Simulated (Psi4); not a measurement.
Single-point calculation of SO₂F₂

The run: single-point calculation of SO₂F₂. Method and program: B3LYP/cc-pVDZ, RKS (Psi4 1.11).

The geometry comes from this level: PBE0-D4/def2-TZVP.

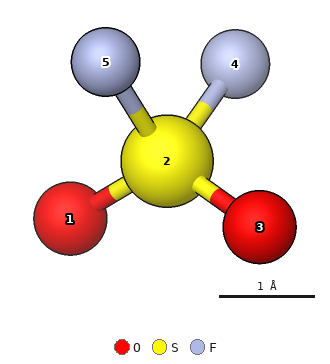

The structure (ball-and-stick view, seen at a tilt; atoms are numbered from 1 in the order of the input).

## Input file (input.inp)
```
memory 1600 mb

molecule {
  O     -0.388200    -0.151100     1.421700
  S      0.070900    -0.096900     0.095900
  O      1.129600    -0.862200    -0.418700
  F     -1.140900    -0.267600    -0.837400
  F      0.328600     1.377800    -0.261400
  units angstrom
  symmetry c1
}

set basis cc-pVDZ
set reference rks
set scf_type df
set diis_max_vecs 4

energy('b3lyp')
print_variables()
```

Hardware: 1 thread of Intel Xeon (Granite Rapids), 128 GiB of memory available, shared host.

Run as:
```bash
psi4 input.inp input.out -n 1
```

## The program's output
```
Psi4 1.11 release

   => Loading Basis Set <=

    Name: CC-PVDZ
    Role: ORBITAL
    Keyword: BASIS

         ---------------------------------------------------------
                                   SCF
                              RKS Reference
                        1 Threads,   1525 MiB Core
         ---------------------------------------------------------

  ==> Geometry <==

    Molecular point group: c1
    Full point group: C1

    Geometry (in Angstrom), charge = 0, multiplicity = 1:

       Center              X                  Y                   Z               Mass
    ------------   -----------------  -----------------  -----------------  -----------------
         O           -0.375381542551    -0.168619705453     1.439024900076    15.994914619570
         S            0.083718457449    -0.114419705453     0.113224900076    31.972071174400
         O            1.142418457449    -0.879719705453    -0.401375099924    15.994914619570
         F           -1.128081542551    -0.285119705453    -0.820075099924    18.998403162730
         F            0.341418457449     1.360280294547    -0.244075099924    18.998403162730

  Running in c1 symmetry.

  Rotational constants: A =      0.17039  B =      0.16831  C =      0.16802 [cm^-1]
  Rotational constants: A =   5108.04209  B =   5045.89519  C =   5037.14986 [MHz]
  Nuclear repulsion =  291.836081150759412

  Charge       = 0
  Multiplicity = 1
  Electrons    = 50
  Nalpha       = 25
  Nbeta        = 25

  ==> Algorithm <==

  SCF Algorithm Type is DF.
  DIIS enabled.
  MOM disabled.
  Fractional occupation disabled.
  Guess Type is SAD.
  Energy threshold   = 1.00e-06
  Density threshold  = 1.00e-06
  Integral threshold = 1.00e-12

  ==> Primary Basis <==

  Basis Set: CC-PVDZ
    Blend: CC-PVDZ
    Number of shells: 32
    Number of basis functions: 74
    Number of Cartesian functions: 79
    Spherical Harmonics?: true
    Max angular momentum: 2

  ==> DFT Potential <==

   => LibXC <=

    Version 7.1.2

   => Composite Functional: B3LYP <=

    B3LYP Hyb-GGA Exchange-Correlation Functional

    Deriv               =              1
    GGA                 =           TRUE
    Meta                =          FALSE

    Exchange Hybrid     =           TRUE
    MP2 Hybrid          =          FALSE

   => Exchange Functionals <=

    0.0800   Slater exchange
    0.7200         Becke 88

   => Exact (HF) Exchange <=

    0.2000               HF

   => Correlation Functionals <=

    0.1900   Vosko, Wilk & Nusair (VWN5_RPA)
    0.8100   Lee, Yang & Parr

   => LibXC Density Thresholds  <==

    XC_HYB_GGA_XC_B3LYP:  1.00E-15

   => Molecular Quadrature <=

    Radial Scheme          =       TREUTLER
    Pruning Scheme         =           NONE
    Nuclear Scheme         =       TREUTLER

    Blocking Scheme        =         OCTREE
    BS radius alpha        =              1
    Pruning alpha          =              1
    Radial Points          =             75
    Spherical Points       =            302
    Total Points           =         107037
    Total Blocks           =            871
    Max Points             =            256
    Max Functions          =             74
    Weights Tolerance      =       1.00E-15

   => Loading Basis Set <=

    Name: (CC-PVDZ AUX)
    Role: JKFIT
    Keyword: DF_BASIS_SCF

  ==> Integral Setup <==

  DFHelper Memory: AOs need 0.018 GiB; user supplied 0.919 GiB.
  SCF_SUBTYPE=INCORE selected. In-core MEM_DF algorithm will be used.
  Using in-core AOs.

  ==> MemDFJK: Density-Fitted J/K Matrices <==

    J tasked:                   Yes
    K tasked:                   Yes
    wK tasked:                   No
    Memory [MiB]:               941
    Algorithm:                 Core
    Schwarz Cutoff:           1E-12
    Mask sparsity (%):       0.0000
    Fitting Condition:        1E-10

   => Auxiliary Basis Set <=

  Basis Set: (CC-PVDZ AUX)
    Blend: CC-PVDZ-JKFIT
    Number of shells: 132
    Number of basis functions: 392
    Number of Cartesian functions: 454
    Spherical Harmonics?: true
    Max angular momentum: 3

  Cached 100.0% of DFT collocation blocks in 0.199 [GiB].

  Minimum eigenvalue in the overlap matrix is 1.5451242289E-02.
  Reciprocal condition number of the overlap matrix is 4.5962406577E-03.
    Using symmetric orthogonalization.

  ==> Pre-Iterations <==

  SCF Guess: Superposition of Atomic Densities via on-the-fly atomic UHF (no occupation information).

   -------------------------
    Irrep   Nso     Nmo
   -------------------------
     A         74      74
   -------------------------
    Total      74      74
   -------------------------

  ==> Iterations <==

                           Total Energy        Delta E     RMS |[F,P]|

   @DF-RKS iter SAD:  -748.74361852979564   -7.48744e+02   0.00000e+00
   @DF-RKS iter   1:  -747.91437745755832    8.29241e-01   1.29147e-02 DIIS/ADIIS
   @DF-RKS iter   2:  -747.11809166138062    7.96286e-01   2.34117e-02 DIIS/ADIIS
   @DF-RKS iter   3:  -748.22893852157961   -1.11085e+00   2.89631e-03 DIIS/ADIIS
   @DF-RKS iter   4:  -748.24125049466511   -1.23120e-02   1.09261e-03 DIIS/ADIIS
   @DF-RKS iter   5:  -748.24326396259153   -2.01347e-03   1.84604e-04 DIIS/ADIIS
   @DF-RKS iter   6:  -748.24333948188223   -7.55193e-05   2.58914e-05 DIIS
   @DF-RKS iter   7:  -748.24334020532672   -7.23444e-07   1.89513e-05 DIIS
   @DF-RKS iter   8:  -748.24334095181234   -7.46486e-07   2.38108e-06 DIIS
   @DF-RKS iter   9:  -748.24334096129985   -9.48751e-09   5.81667e-07 DIIS
  Energy and wave function converged.

  ==> Post-Iterations <==

   Electrons on quadrature grid:
      Ntotal   =   49.9999222964 ; deviation = -7.770e-05

    Orbital Energies [Eh]
    ---------------------

    Doubly Occupied:

       1A    -89.226634     2A    -24.787944     3A    -24.787915
       4A    -19.200126     5A    -19.200087     6A     -8.255939
       7A     -6.220236     8A     -6.219639     9A     -6.216971
      10A     -1.370772    11A     -1.294296    12A     -1.167411
      13A     -1.100766    14A     -0.734788    15A     -0.652339
      16A     -0.583688    17A     -0.571887    18A     -0.523680
      19A     -0.517424    20A     -0.492050    21A     -0.473939
      22A     -0.428736    23A     -0.418473    24A     -0.377668
      25A     -0.362279

    Virtual:

      26A      0.009150    27A      0.034580    28A      0.085064
      29A      0.170110    30A      0.399303    31A      0.400400
      32A      0.416498    33A      0.425846    34A      0.527085
      35A      0.574066    36A      0.750587    37A      0.753357
      38A      0.758353    39A      0.882155    40A      0.927069
      41A      0.982154    42A      1.023488    43A      1.050351
      44A      1.102203    45A      1.145374    46A      1.175442
      47A      1.179647    48A      1.287816    49A      1.322128
      50A      1.348553    51A      1.778144    52A      1.874228
      53A      2.069701    54A      2.446569    55A      2.524305
      56A      2.525341    57A      2.546940    58A      2.555041
      59A      2.621239    60A      2.695137    61A      2.770729
      62A      2.931331    63A      3.231291    64A      3.311012
      65A      3.451109    66A      3.462161    67A      3.467994
      68A      3.469009    69A      3.477684    70A      3.595133
      71A      3.617631    72A      3.633423    73A      3.844455
      74A      3.934555

    Final Occupation by Irrep:
              A
    DOCC [    25 ]
    NA   [    25 ]
    NB   [    25 ]

  @DF-RKS Final Energy:  -748.24334096129985

   => Energetics <=

    Nuclear Repulsion Energy =            291.8360811507594121
    One-Electron Energy =               -1612.8605684964823013
    Two-Electron Energy =                 624.4572600078332698
    DFT Exchange-Correlation Energy =     -51.6761136234101670
    Empirical Dispersion Energy =           0.0000000000000000
    VV10 Nonlocal Energy =                  0.0000000000000000
    Total Energy =                       -748.2433409612998503

Computation Completed

Properties will be evaluated at   0.000000,   0.000000,   0.000000 [a0]

Properties computed using the SCF density matrix

 Multipole Moments:

 ------------------------------------------------------------------------------------
     Multipole            Electronic (a.u.)      Nuclear  (a.u.)        Total (a.u.)
 ------------------------------------------------------------------------------------

 L = 1.  Multiply by 2.5417464519 to convert [e a0] to [Debye]
 Dipole X            :         -0.9247884            0.7479968           -0.1767916
 Dipole Y            :          1.2638240           -1.0223140            0.2415100
 Dipole Z            :         -1.2510327            1.0118444           -0.2391883
 Magnitude           :                                                    0.3831363

 ------------------------------------------------------------------------------------

	total time  =          3 seconds =       0.05 minutes

  Variable Map:
  ----------------------------------------------------------------------------
  "CURRENT ENERGY"              =>    -748.243340961300
  "CURRENT REFERENCE ENERGY"    =>    -748.243340961300
  "DD SOLVATION ENERGY"         =>       0.000000000000
  "DFT FUNCTIONAL TOTAL ENERGY" =>    -748.243340961300
  "DFT TOTAL ENERGY"            =>    -748.243340961300
  "DFT VV10 ENERGY"             =>       0.000000000000
  "DFT XC ENERGY"               =>     -51.676113623410
  "GRID ELECTRONS ALPHA"        =>      24.999961148195
  "GRID ELECTRONS BETA"         =>      24.999961148195
  "GRID ELECTRONS TOTAL"        =>      49.999922296389
  "NUCLEAR REPULSION ENERGY"    =>     291.836081150759
  "ONE-ELECTRON ENERGY"         =>   -1612.860568496482
  "PCM POLARIZATION ENERGY"     =>       0.000000000000
  "PE ENERGY"                   =>       0.000000000000
  "SCF ITERATION ENERGY"        =>    -748.243340961300
  "SCF ITERATIONS"              =>       9.000000000000
  "SCF TOTAL ENERGY"            =>    -748.243340961300
  "TWO-ELECTRON ENERGY"         =>     624.457260007833
  "XC GRID RADIAL POINTS"       =>      75.000000000000
  "XC GRID SPHERICAL POINTS"    =>     302.000000000000
  "XC GRID TOTAL POINTS"        =>  107037.000000000000

  Array Variable Map:
  ----------------------------------------------------------------------------
  "CURRENT DIPOLE"              =>      -0.176791593532 ... -0.239188328918 1 by 3
  "SCF DIPOLE"                  =>      -0.176791593532 ... -0.239188328918 1 by 3
  "SCF TOTAL ENERGIES"          =>    -748.743618529796 ... -748.243340961300 1 by 10

    Psi4 run time: 0:00:02.44
```

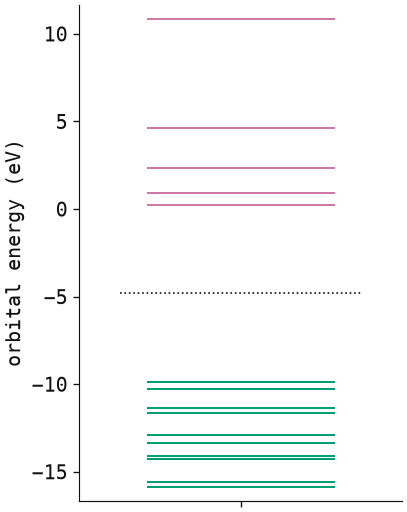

Orbital energies near the frontier; the dotted line parts filled from empty levels, and levels within 0.02 eV of each other stand side by side. Highest filled −9.86 eV, lowest empty 0.25 eV, 10.11 eV apart.

## Key numbers

- outcome: converged
- total energy: −748.243341 hartree
- basis functions: 74
- HOMO: −9.86 eV
- LUMO: 0.25 eV
- dipole moment: 0.97 D
- wall time: 3.3 s
- peak memory: 0.46 GiB
